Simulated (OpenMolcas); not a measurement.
# Li2 (lithium dimer): KT2/ANO-XS-VDZP (DKH2)

What is the energy change on altering one bond length of Li2 (lithium dimer) at KT2/ANO-XS-VDZP (DKH2)? 

The calculation is run with OpenMolcas 26.06.

## (1) Starting point

The species is Li2 (2 atoms), meant as a singlet with charge 0. As SMILES, `[Li][Li]`. Geometry: the measured bond length.

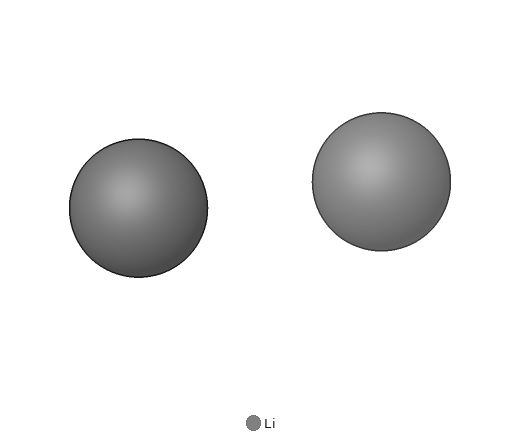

The structure, seen from a chosen angle (lithium grey).

## (2) A single-point energy at KT2/ANO-XS-VDZP (DKH2)

File job.inp:

```
&GATEWAY
 Coord
 2
 angstrom
 Li       0.000000       0.000000       0.000000
 Li       0.000000       0.000000       2.672900
 Basis = ANO-XS-VDZP
 Group = NoSym

&SEWARD
 Relativistic = R02E00
 GridInput
 Grid=Coarse
 End of Grid

&SCF
 KSDFT = KT2
 PrOrbitals = 0
```

On the command line:

```console
$ export MOLCAS_MEM=1860
$ pymolcas job.inp > job.log
```

The log of the run:

```text
--- Start Module: gateway ---
[...]
--- Stop Module: gateway /rc=_RC_ALL_IS_WELL_ ---
--- Start Module: seward ---
[...]
      Basis functions           12
--- Stop Module: seward /rc=_RC_ALL_IS_WELL_ ---
--- Start Module: scf ---
[...]
       Convergence after   7 Iterations
[...]
::    Total KS-DFT energy                             -15.3090820019
[...]
      Total spin, S                                     0.0000000000
[...]
      Total electronic charge=    6.000000
      Total            charge=   -0.000000
[...]
      Dipole Moment (debye):
      Origin of the operator (angstrom)=    0.0000    0.0000    1.3364
                   X=  6.4481E-14               Y=  3.2179E-14               Z= -1.7650E-12           Total=  1.7665E-12
      Quadrupole Moment (debye*angstrom):
[...]
--- Stop Module: scf /rc=_RC_ALL_IS_WELL_ ---
[...]
```

It took 1.9 s on 1 thread of Arm Neoverse V1, shared host; peak memory 0.37 GiB.

## (3) The distorted shape

File job.inp:

```
&GATEWAY
  Coord
  2
  angstrom
  Li       0.000000       0.000000      -4.009300
  Li       0.000000       0.000000       2.672900
  Basis=ANO-XS-VDZP
  Group=NoSym

&SEWARD
  Relativistic=R02E00
  GridInput
  Grid=Coarse
  End of Grid

&SCF
  KSDFT=KT2
  PrOrbitals=0
```

On the command line:

```console
$ export MOLCAS_MEM=1860
$ pymolcas job.inp > job.log
```

The log of the run:

```text
--- Start Module: gateway ---
[...]
--- Stop Module: gateway /rc=_RC_ALL_IS_WELL_ ---
--- Start Module: seward ---
[...]
      Basis functions           12
--- Stop Module: seward /rc=_RC_ALL_IS_WELL_ ---
--- Start Module: scf ---
[...]
       Convergence after   5 Iterations
[...]
::    Total KS-DFT energy                             -15.2586049560
[...]
      Total spin, S                                     0.0000000000
[...]
      Total electronic charge=    6.000000
      Total            charge=   -0.000000
[...]
      Dipole Moment (debye):
      Origin of the operator (angstrom)=    0.0000    0.0000   -0.6682
                   X=  1.0042E-13               Y=  7.9184E-15               Z=  2.4354E-06           Total=  2.4354E-06
      Quadrupole Moment (debye*angstrom):
[...]
--- Stop Module: scf /rc=_RC_ALL_IS_WELL_ ---
[...]
```

Wall time 1.8 s (1 thread of Arm Neoverse V1, shared host); peak memory 0.37 GiB.

## (4) Outcome

At KT2/ANO-XS-VDZP (DKH2):

| quantity | value |
| --- | --- |
| first shape: total energy | -15.30908 Eh |
| first shape: dipole moment | 0.00 D |
| first shape: HOMO energy | -3.18 eV |
| first shape: LUMO energy | -1.57 eV |
| first shape: HOMO–LUMO gap | 1.61 eV |
| distorted shape: total energy | -15.25860 Eh |
| distorted shape: dipole moment | 0.00 D |
| distorted shape: HOMO energy | -2.81 eV |
| distorted shape: LUMO energy | -2.67 eV |
| distorted shape: HOMO–LUMO gap | 0.14 eV |
| energy change with the Li1–Li2 bond stretched from 2.673 to 6.682 Å | 1.374 eV |

What this shows: One bond (distorted shape) is far stretched, which a spin-restricted single reference describes badly; a broken-symmetry solution may lie lower. With the Li1–Li2 bond stretched from 2.673 to 6.682 Å the energy rises by 1.37 eV (32 kcal/mol). The first shape isn't relaxed at this level, so the change isn't measured from a minimum. A restricted reference can't describe the breaking bond well at this length.
